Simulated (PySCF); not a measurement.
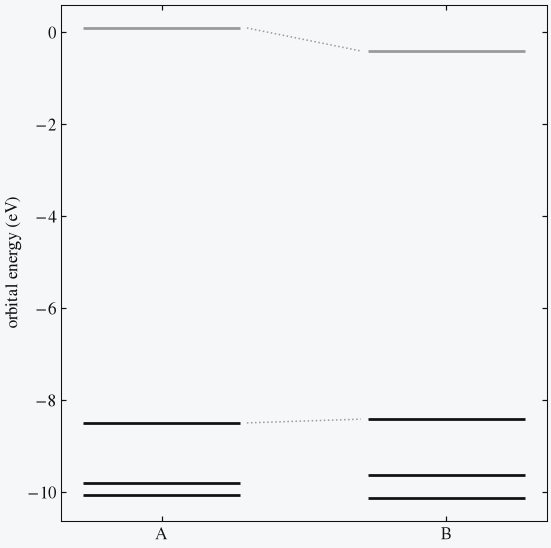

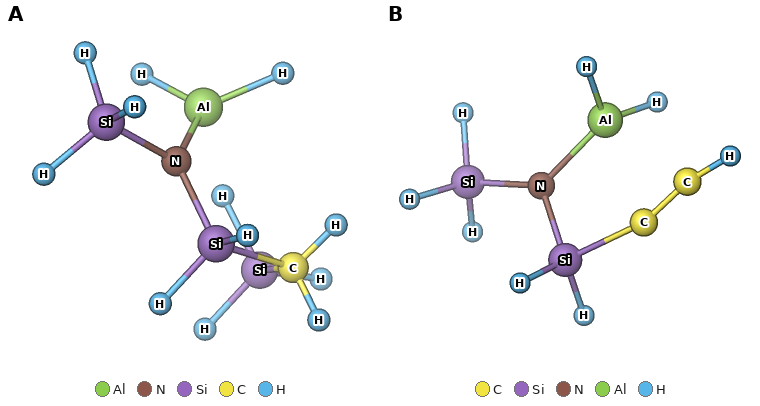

Related molecules: A is CH₁₂AlNSi₃, SMILES [AlH2][N]([SiH3])[SiH2]C[SiH3], singlet; B is C₂H₈AlNSi₂, SMILES C#C[SiH2][N]([AlH2])[SiH3], singlet. Frontier orbital energies, CAM-B3LYP/def2-SVPD, PySCF 2.14.0, at a GFN2-xTB geometry (no frequency check); drawn are at most three filled levels and, in grey, the LUMO with any level within 0.03 eV of it; dotted lines join the HOMOs and the LUMOs.

What does the change do to the frontier levels?

Answer. From A to B the HOMO rises by 0.08 eV and the LUMO falls by 0.50 eV, so the separation goes from 8.59 to 8.01 eV.

Limits of at least one run: empty levels above zero depend strongly on the basis; one conformer of a flexible molecule; the tight-binding geometry is rougher than a DFT one and adds to the error.

Of two timed runs behind this (TDDFT CAM-B3LYP/def2-SVPD; inputs of 14 to 18 atoms), the shorter took 39 s of wall time and the longer 64 s, on one thread of Intel Xeon Platinum 8259CL. The hosts were shared with other jobs.
